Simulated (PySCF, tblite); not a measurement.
# C5H9B2NS2: geometry, infrared bands and NMR shifts

Aim: predict the infrared bands and NMR shifts of C5H9B2NS2 (`C=CCNB1BSC=CS1`).

Computed with tblite 0.8.0 and PySCF 2.14.0, with density-fitted response routines of our own, on a single molecule in the gas phase. Atoms are numbered from 0 throughout.

**1. The molecule as given**

19 atoms, charge 0, multiplicity 1; geometry from: force field or distance geometry start.

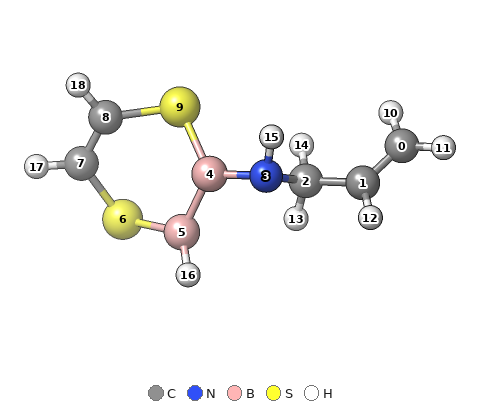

The starting geometry (carbon grey, nitrogen blue, boron pink, sulfur yellow, hydrogen white), atoms numbered; sticks join atoms by distance.

**2. Geometry optimisation with GFN2-xTB**

What the job is given:

```
{"job": {"kind": "relax", "xc": "GFN2-xTB", "basis": "xTB"}, "charge": 0, "multiplicity": 1}
C     -3.853600    -0.333900     0.407600
C     -2.838700     0.406200     0.812000
C     -1.514700     0.449400     0.128400
N     -0.511700    -0.005500     1.063700
B      0.800600     0.061600     0.307200
B      1.521500     1.546900     0.003300
S      2.845400     1.506100    -1.342900
C      3.780100    -0.026600    -1.096500
C      3.152900    -1.189600    -0.898200
S      1.357300    -1.335100    -0.841000
H     -3.683000    -0.918100    -0.511600
H     -4.816800    -0.361900     0.929300
H     -2.922700     1.022400     1.739800
H     -1.253700     1.469900    -0.216000
H     -1.515800    -0.185500    -0.785500
H     -0.676100    -1.038000     1.315900
H      1.478200     2.380800     0.854100
H      4.862400    -0.021800    -1.121300
H      3.778500    -2.078300    -0.755800
```

Command:

```sh
> OMP_NUM_THREADS=1 python probes_run.py task.json out
```

One launch serves the whole session: the jobs run in the order shown.

What it wrote:

```text
step      E/eV     max force
  0    -737.10573    3.611
  1    -737.45513    1.999
  2    -737.77999    1.814
  3    -737.99804    1.777
  4    -738.23206    1.154
  5    -738.32092    0.731
  6    -738.40144    0.630
  7    -738.45474    0.685
  8    -738.49902    0.528
  9    -738.54082    0.555
 10    -738.59871    0.784
 11    -738.67796    1.004
 12    -738.77537    1.094
 13    -738.88681    0.970
 14    -738.99719    0.647
 15    -739.06941    0.499
 16    -739.10721    0.421
 17    -739.12917    0.378
 18    -739.14869    0.509
 19    -739.16827    0.328
 20    -739.19643    0.284
 21    -739.20465    0.239
 22    -739.21636    0.243
 23    -739.22273    0.228
 24    -739.23030    0.201
 25    -739.23848    0.206
 26    -739.24787    0.220
 27    -739.25650    0.248
 28    -739.26465    0.221
 29    -739.27356    0.221
 30    -739.28540    0.276
 31    -739.29995    0.280
 32    -739.31454    0.356
 33    -739.32736    0.324
 34    -739.33797    0.223
 35    -739.34597    0.194
 36    -739.35181    0.246
 37    -739.35678    0.215
 38    -739.36182    0.210
 39    -739.36788    0.191
 40    -739.37205    0.149
 41    -739.37515    0.108
 42    -739.37657    0.099
 43    -739.37784    0.106
 44    -739.37935    0.120
 45    -739.38102    0.091
 46    -739.38261    0.102
 47    -739.38414    0.096
 48    -739.38589    0.101
 49    -739.38767    0.109
 50    -739.38909    0.087
 51    -739.39021    0.068
 52    -739.39140    0.088
 53    -739.39297    0.126
 54    -739.39480    0.133
 55    -739.39649    0.090
 56    -739.39779    0.090
 57    -739.39906    0.093
 58    -739.40073    0.114
 59    -739.40310    0.153
 60    -739.40603    0.157
 61    -739.40958    0.140
 62    -739.41361    0.198
 63    -739.41812    0.187
 64    -739.42255    0.192
 65    -739.42765    0.147
 66    -739.43003    0.153
 67    -739.43198    0.107
 68    -739.43391    0.120
 69    -739.43704    0.129
 70    -739.43927    0.109
 71    -739.44076    0.109
 72    -739.44174    0.079
 73    -739.44272    0.069
 74    -739.44379    0.059
 75    -739.44467    0.066
 76    -739.44518    0.067
 77    -739.44591    0.065
 78    -739.44669    0.064
 79    -739.44744    0.060
 80    -739.44863    0.070
 81    -739.45011    0.074
 82    -739.45152    0.076
 83    -739.45277    0.069
 84    -739.45347    0.064
 85    -739.45422    0.071
 86    -739.45538    0.081
 87    -739.45688    0.091
 88    -739.45788    0.111
 89    -739.45867    0.087
 90    -739.45948    0.053
 91    -739.46053    0.097
 92    -739.46180    0.103
 93    -739.46286    0.092
 94    -739.46360    0.070
 95    -739.46421    0.070
 96    -739.46499    0.071
 97    -739.46596    0.096
 98    -739.46657    0.081
 99    -739.46700    0.043
100    -739.46731    0.037
101    -739.46752    0.032
102    -739.46763    0.031
103    -739.46770    0.025
104    -739.46777    0.020
105    -739.46788    0.024
106    -739.46803    0.031
107    -739.46820    0.042
108    -739.46842    0.047
109    -739.46865    0.048
110    -739.46890    0.044
111    -739.46918    0.044
112    -739.46947    0.039
113    -739.46973    0.038
114    -739.47000    0.051
115    -739.47038    0.053
116    -739.47089    0.053
117    -739.47135    0.038
118    -739.47161    0.030
119    -739.47177    0.032
120    -739.47195    0.038
121    -739.47218    0.040
122    -739.47248    0.054
123    -739.47283    0.057
124    -739.47327    0.055
125    -739.47381    0.063
126    -739.47439    0.062
127    -739.47493    0.061
128    -739.47539    0.048
129    -739.47580    0.044
130    -739.47620    0.043
131    -739.47658    0.050
132    -739.47694    0.051
133    -739.47731    0.052
134    -739.47774    0.065
135    -739.47827    0.049
136    -739.47872    0.049
137    -739.47913    0.046
138    -739.47946    0.047
139    -739.47981    0.037
140    -739.48006    0.032
141    -739.48031    0.033
142    -739.48047    0.036
143    -739.48066    0.034
144    -739.48088    0.032
145    -739.48110    0.031
146    -739.48127    0.027
147    -739.48139    0.026
148    -739.48147    0.023
149    -739.48154    0.014
150    -739.48158    0.013
151    -739.48161    0.012
152    -739.48162    0.010
153    -739.48164    0.007
```

Relaxation path: (not every step is listed)

| step | energy from step 0 (eV) | largest force (eV/Å) |
| --- | --- | --- |
| 0 | 0.0000 | 3.6115 |
| 1 | -0.3494 | 1.9993 |
| 2 | -0.6743 | 1.8142 |
| 3 | -0.8923 | 1.7767 |
| 4 | -1.1263 | 1.1541 |
| 5 | -1.2152 | 0.7308 |
| 6 | -1.2957 | 0.6297 |
| 7 | -1.3490 | 0.6852 |
| 8 | -1.3933 | 0.5283 |
| 22 | -2.1106 | 0.2427 |
| 36 | -2.2461 | 0.2464 |
| 50 | -2.2834 | 0.0866 |
| 64 | -2.3168 | 0.1919 |
| 78 | -2.3410 | 0.0639 |
| 92 | -2.3561 | 0.1026 |
| 106 | -2.3623 | 0.0311 |
| 120 | -2.3662 | 0.0382 |
| 134 | -2.3720 | 0.0648 |
| 148 | -2.3757 | 0.0233 |
| 149 | -2.3758 | 0.0139 |
| 150 | -2.3759 | 0.0135 |
| 151 | -2.3759 | 0.0121 |
| 152 | -2.3759 | 0.0102 |
| 153 | -2.3759 | 0.0073 |

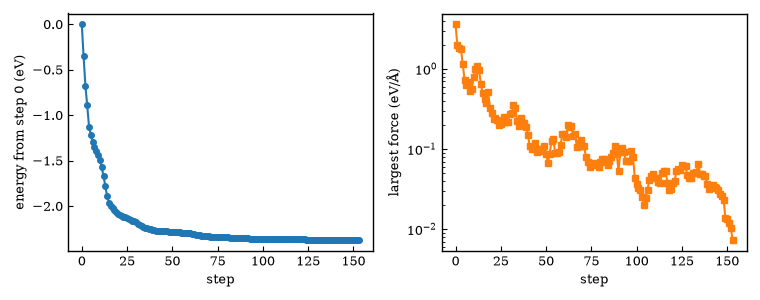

Energy and largest force along the relaxation.

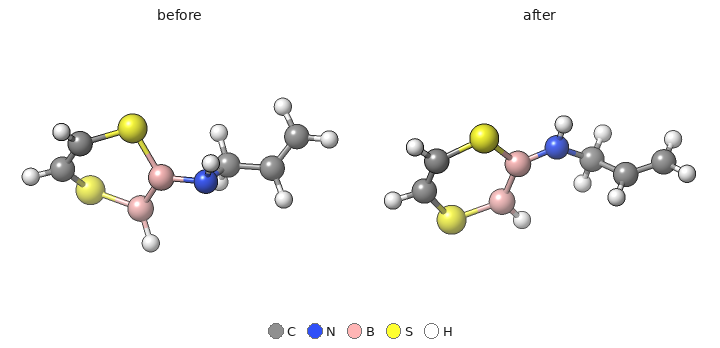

Before and after, at one scale.

Distances of close pairs at the start and the end, largest changes first:

| bond | before (Å) | after (Å) | change (Å) |
| --- | --- | --- | --- |
| B5–S6 | 1.889 | 1.764 | -0.124 |
| N3–B4 | 1.516 | 1.393 | -0.123 |
| N3–H15 | 1.075 | 1.012 | -0.063 |
| C8–S9 | 1.802 | 1.741 | -0.061 |
| S6–C7 | 1.812 | 1.755 | -0.057 |
| B4–S9 | 1.892 | 1.841 | -0.051 |
| C1–H12 | 1.117 | 1.082 | -0.035 |
| B4–B5 | 1.679 | 1.646 | -0.033 |

The final coordinates are the input of the step that follows.

**3. Vibrational analysis with GFN2-xTB**

What the job is given:

```
{"job": {"kind": "ir", "xc": "GFN2-xTB", "basis": "xTB"}, "charge": 0, "multiplicity": 1}
C     -3.864731     0.056443     1.003742
C     -2.556660     0.225322     0.973424
C     -1.755295     0.419010    -0.281647
N     -0.622800    -0.482954    -0.327524
B      0.736989    -0.178832    -0.327367
B      1.389522     1.332402    -0.306994
S      3.123194     1.651846    -0.379955
C      3.937108     0.098061    -0.450130
C      3.432212    -1.135594    -0.435345
S      1.783804    -1.692506    -0.362762
H     -4.455605     0.054471     0.102033
H     -4.403597    -0.072489     1.926608
H     -1.973102     0.223826     1.884366
H     -1.371660     1.441673    -0.311554
H     -2.394777     0.262616    -1.159050
H     -0.922458    -1.449872    -0.327542
H      0.787309     2.341623    -0.245462
H      5.007173     0.227414    -0.505294
H      4.113572    -1.973323    -0.477009
```

What it wrote:

```text
mode    cm-1     km/mol
  1      27.9      0.05
  2      48.6      0.56
  3      58.5      1.74
  4      98.1      0.62
  5     140.5      3.04
  6     162.6      0.61
  7     257.9      0.64
  8     298.7      1.93
  9     320.1      1.31
 10     340.5      1.69
 11     390.1      2.91
 12     414.3      3.86
 13     454.1      5.73
 14     543.2      9.23
 15     618.4      5.73
 16     634.7      8.33
 17     660.5      0.73
 18     670.7      1.09
 19     691.9     76.68
 20     714.6     72.64
 21     805.3     22.77
 22     826.2     19.64
 23     851.6      0.06
 24     899.0     13.27
 25     908.7     18.28
 26     928.4      1.82
 27     971.0     41.26
 28    1023.0     19.53
 29    1049.5     38.74
 30    1091.8      4.58
 31    1124.8      7.88
 32    1189.3     27.05
 33    1207.6      3.65
 34    1262.4     12.95
 35    1275.8     40.29
 36    1295.5     35.08
 37    1326.5     20.73
 38    1412.5      2.89
 39    1432.5    253.21
 40    1454.2      4.87
 41    1582.9     14.03
 42    1715.7     11.21
 43    2590.2    148.91
 44    2910.5     52.88
 45    2976.4     16.13
 46    3059.1      3.97
 47    3064.8     27.16
 48    3077.3      8.67
 49    3098.3     26.85
 50    3128.0     42.53
 51    3400.6      7.59
```

Which atoms move in the most intense modes:

| cm⁻¹ | km/mol | atoms |
| --- | --- | --- |
| 692 | 76.7 | H15 62 %, N3 14 % |
| 715 | 72.6 | H17 33 %, H18 25 %, H16 15 % |
| 971 | 41.3 | C2 34 %, H13 16 %, B4 13 %, H11 10 % |
| 1276 | 40.3 | H18 43 %, H17 35 %, C7 10 % |
| 1432 | 253.2 | N3 43 %, H15 21 %, B4 21 % |
| 2590 | 148.9 | H16 92 % |
| 2910 | 52.9 | H14 92 % |
| 3128 | 42.5 | H11 70 %, H10 19 % |

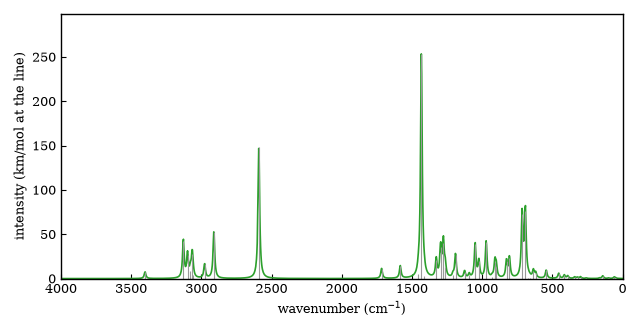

The infrared spectrum from these modes, unscaled. Lines are broadened to a width of 14 cm⁻¹ (Lorentzian).

**4. Nuclear shieldings: PBE0/pcSseg-1**

Settings changed since step 3:

```diff
@@ -1,2 +1,2 @@
-{"job": {"kind": "ir", "xc": "GFN2-xTB", "basis": "xTB"}, "charge": 0, "multiplicity": 1}
+{"job": {"kind": "nmr", "xc": "PBE0", "basis": "pcSseg-1"}, "charge": 0, "multiplicity": 1}
 C     -3.864731     0.056443     1.003742
```

Level: GIAO PBE0/pcSseg-1 NMR shielding, non-relativistic, gas phase.

What it wrote:

```text
coarse grid: 17496 points
cycle   1  E = -1096.0024707794  dE =  1.473e+00  |g| = 3.994e-01  |ddm| = 4.257e+00
cycle   2  E = -1096.0008389414  dE =  1.632e-03  |g| = 4.143e-01  |ddm| = 8.272e-01
cycle   3  E = -1096.0449073079  dE = -4.407e-02  |g| = 1.040e-01  |ddm| = 5.055e-01
cycle   4  E = -1096.0476580310  dE = -2.751e-03  |g| = 3.655e-02  |ddm| = 1.449e-01
cycle   5  E = -1096.0479813861  dE = -3.234e-04  |g| = 1.128e-02  |ddm| = 4.175e-02
cycle   6  E = -1096.0480112454  dE = -2.986e-05  |g| = 3.900e-03  |ddm| = 1.440e-02
cycle   7  E = -1096.0480149219  dE = -3.676e-06  |g| = 9.724e-04  |ddm| = 3.926e-03
final grid: 161288 points
cycle   8  E = -1096.1081651676  dE = -4.094e-05  |g| = 1.144e-02  |ddm| = 4.250e-02
cycle   9  E = -1096.1081307241  dE =  3.444e-05  |g| = 1.606e-02  |ddm| = 2.712e-02
cycle  10  E = -1096.1081987167  dE = -6.799e-05  |g| = 1.751e-03  |ddm| = 1.767e-02
cycle  11  E = -1096.1081994668  dE = -7.501e-07  |g| = 4.366e-04  |ddm| = 1.795e-03
cycle  12  E = -1096.1081995099  dE = -4.310e-08  |g| = 1.597e-04  |ddm| = 5.772e-04
cycle  13  E = -1096.1081995167  dE = -6.839e-09  |g| = 3.484e-05  |ddm| = 1.936e-04
cycle  14  E = -1096.1081995170  dE = -3.392e-10  |g| = 9.910e-06  |ddm| = 5.451e-05
converged SCF energy = -1096.1081995170

GIAO shielding tensors (ppm)
atom      isotropic    diamagn.    paramagn.     s11        s22        s33       span
  0 C       64.371     251.540    -187.169    -48.763     79.873    162.002    210.765
  1 C       38.029     256.311    -218.282    -82.306     50.110    146.282    228.588
  2 C      132.679     242.838    -110.159    108.533    136.582    152.922     44.389
  3 N      132.952     322.587    -189.636     40.803    163.809    194.242    153.439
  4 B       66.687     194.620    -127.933     38.436     42.301    119.324     80.889
  5 B       41.879     194.214    -152.336    -39.725     20.258    145.103    184.828
  6 S      265.614    1058.575    -792.962   -106.241    285.140    617.942    724.183
  7 C       63.392     257.281    -193.889    -43.591     68.833    164.935    208.526
  8 C       53.169     257.749    -204.579    -54.941     54.906    159.544    214.486
  9 S      439.552    1060.730    -621.178    213.273    452.370    653.013    439.740
 10 H       26.183      29.503      -3.320     22.582     25.795     30.171      7.588
 11 H       26.309      27.408      -1.099     23.185     25.449     30.295      7.110
 12 H       25.603      32.085      -6.482     22.484     24.976     29.349      6.865
 13 H       26.738      30.570      -3.831     21.908     28.003     30.304      8.396
 14 H       28.052      30.671      -2.619     23.642     27.490     33.023      9.381
 15 H       27.551      34.566      -7.015     20.325     30.713     31.616     11.290
 16 H       24.048      30.221      -6.173     18.476     24.557     29.113     10.637
 17 H       25.070      26.711      -1.640     21.032     26.830     27.349      6.316
 18 H       24.701      27.564      -2.862     20.117     25.833     28.153      8.035
```

Wall time 64 s (1 thread of Arm Neoverse V1, shared host); peak memory 1.1 GiB.

The references, computed at this level on geometries of the same kind, shield at (ppm): ¹H TMS 31.72, ¹³C TMS 186.9, ¹⁵N NH3 267.7, ¹¹B BF3·OEt2 100.1, ³³S CS2 504. Their shielding less the atom's gives the shift. The references are single molecules in the gas phase, so shifts against H2O, NH3, PH3, H3PO4 or CFCl3 are not on the usual liquid scales and can be off by tens of ppm. Atoms listed in one row are averaged.

| atoms | environment | σ (ppm) | δ (ppm) | δ scaled to CDCl3 |
| --- | --- | --- | --- | --- |
| C1 | alkene CH | 38.0 | 148.9 | 143.4 |
| C8 | alkene CH | 53.2 | 133.8 | 124.2 |
| C7 | alkene CH | 63.4 | 123.5 | 114.2 |
| C0 | terminal =CH2 carbon | 64.4 | 122.6 | 117.7 |
| C2 | allylic sp3 CH2 bonded to N | 132.7 | 54.2 | 51.0 |
| H16 | hydrogen on a boron bonded to B, S, in a 6-membered ring | 24.05 | 7.67 | – |
| H18 | hydrogen on an alkene CH | 24.70 | 7.02 | 6.72 |
| H17 | hydrogen on an alkene CH | 25.07 | 6.65 | 6.37 |
| H12 | hydrogen on an alkene CH | 25.60 | 6.11 | 5.87 |
| H10 | hydrogen on a terminal =CH2 carbon | 26.18 | 5.53 | 5.32 |
| H11 | hydrogen on a terminal =CH2 carbon | 26.31 | 5.41 | 5.20 |
| H13, H14 | hydrogen on an allylic sp3 CH2 bonded to N | 27.40 | 4.32 | 4.18 |
| H15 | hydrogen on a nitrogen bonded to C, B | 27.55 | 4.17 | – |
| N3 | nitrogen bonded to C, B, H | 133.0 | 134.8 | – |
| B5 | boron bonded to B, S, H, in a 6-membered ring | 41.9 | 58.2 | – |
| B4 | boron bonded to B, N, S, in a 6-membered ring | 66.7 | 33.4 | – |
| S6 | sulfur bonded to C, B, in a 6-membered ring | 266 | 238 | – |
| S9 | sulfur bonded to C, B, in a 6-membered ring | 440 | 64 | – |

The scaled column applies a straight-line fit of computed shieldings to shifts measured in CDCl3, with any fitted terms for Cl, Br or S neighbours (root-mean-square error 0.16 ppm for H, 1.9 ppm for C).

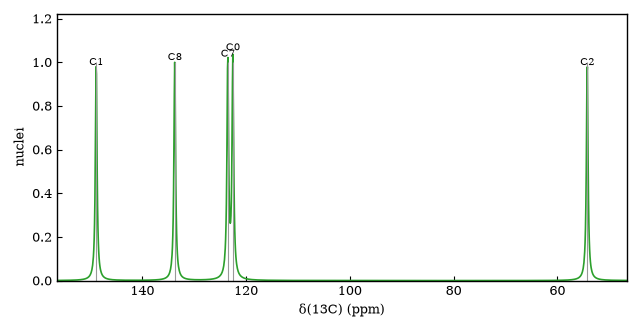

¹³C lines at the computed shifts, without couplings. Lines are broadened to a width of 0.38 ppm (Lorentzian).

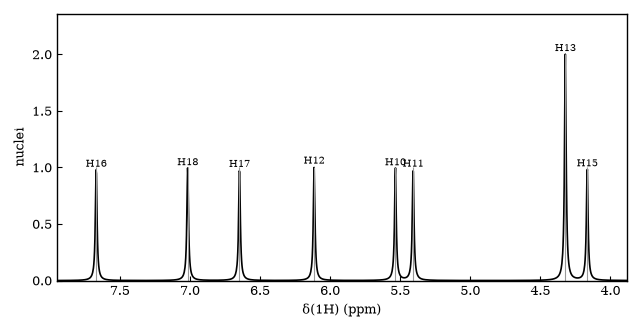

¹H lines at the computed shifts, without couplings. Lines are broadened to a width of 0.01 ppm (Lorentzian).

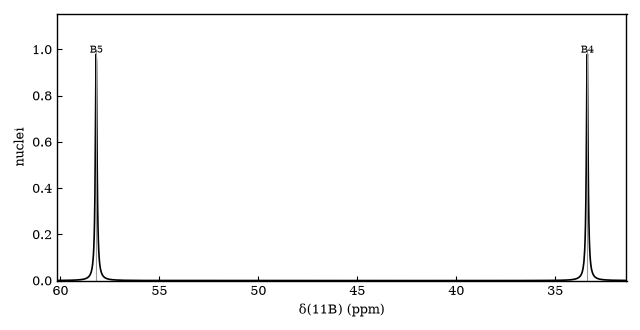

¹¹B lines at the computed shifts, without couplings. Lines are broadened to a width of 0.10 ppm (Lorentzian).

Charges from the same density, by scheme (e):

| atoms | Mulliken | IAO | Hirshfeld | ESP fit |
| --- | --- | --- | --- | --- |
| C0 | -0.14 | -0.32 | -0.10 | -0.50 |
| C1 | -0.27 | -0.14 | -0.04 | -0.13 |
| C2 | 0.03 | -0.14 | -0.01 | 0.26 |
| N3 | -0.52 | -0.35 | -0.16 | -0.77 |
| B4 | 0.37 | -0.04 | 0.04 | 0.38 |
| B5 | -0.01 | -0.23 | 0.00 | 0.08 |
| S6 | -0.04 | 0.27 | 0.04 | -0.12 |
| C7 | -0.25 | -0.31 | -0.09 | -0.17 |
| C8 | -0.21 | -0.27 | -0.07 | -0.15 |
| S9 | -0.13 | 0.15 | -0.01 | -0.23 |

Hirshfeld charges:

C0 -0.10; C1 -0.04; C2 -0.01; N3 -0.16; B4 0.04; B5 0.00; S6 0.04; C7 -0.09; C8 -0.07; S9 -0.01; H10 0.05; H11 0.05; H12 0.05; H13 0.05; H14 0.05; H15 0.12; H16 -0.06; H17 0.05; H18 0.05

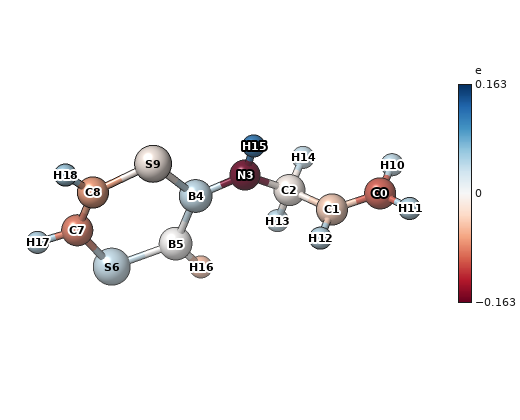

Hirshfeld charges, as colours on the atoms.

Mayer bond orders: C0–C1 1.97, C1–C2 1.03, C2–N3 0.95, N3–B4 1.26, B4–B5 0.99, B5–S6 1.27, S6–C7 1.07, C7–C8 1.79, C8–S9 1.14, S9–B4 0.95.

Ring of atoms B4, B5, S6, C7, C8, S9: NICS(0) -0.7, NICS(1) -3.0, NICS(1)zz -2.5 ppm (means of both faces).

**5. Results**

| quantity | value |
| --- | --- |
| strongest single infrared mode (GFN2-xTB) | 1432 cm⁻¹, 253 km/mol |
| zero-point energy (GFN2-xTB) | 86.5 kcal/mol |
| ¹³C shifts against TMS (PBE0/pcSseg-1) | 148.9, 133.8, 123.5, 122.6, 54.2 ppm |
| ¹H shifts against TMS (PBE0/pcSseg-1, means over atoms taken as alike) | 7.67, 7.02, 6.65, 6.11, 5.53, 5.41, 4.32, 4.17 ppm |
| ¹⁵N shifts against NH3 (PBE0/pcSseg-1) | 134.8 ppm |
| ¹¹B shifts against BF3·OEt2 (PBE0/pcSseg-1) | 58.2, 33.4 ppm |
| ³³S shifts against CS2 (PBE0/pcSseg-1) | 238, 64 ppm |

What this shows: Over 153 steps the energy fell by 2.376 eV; of the close pairs, B5–S6 changed most, 1.889 to 1.764 Å. All 51 modes are real, so the xTB geometry is a minimum. The strongest single mode, at 1432 cm⁻¹, has its largest shares on N3, H15 and B4 (the list is cut at 3 atoms). Unscaled tight-binding wavenumbers are off by several per cent, some by more. Its intensities can rank the bands wrongly. At PBE0/pcSseg-1: Shielding is most anisotropic at S6 (span 724 ppm, paramagnetic term -793 ppm).
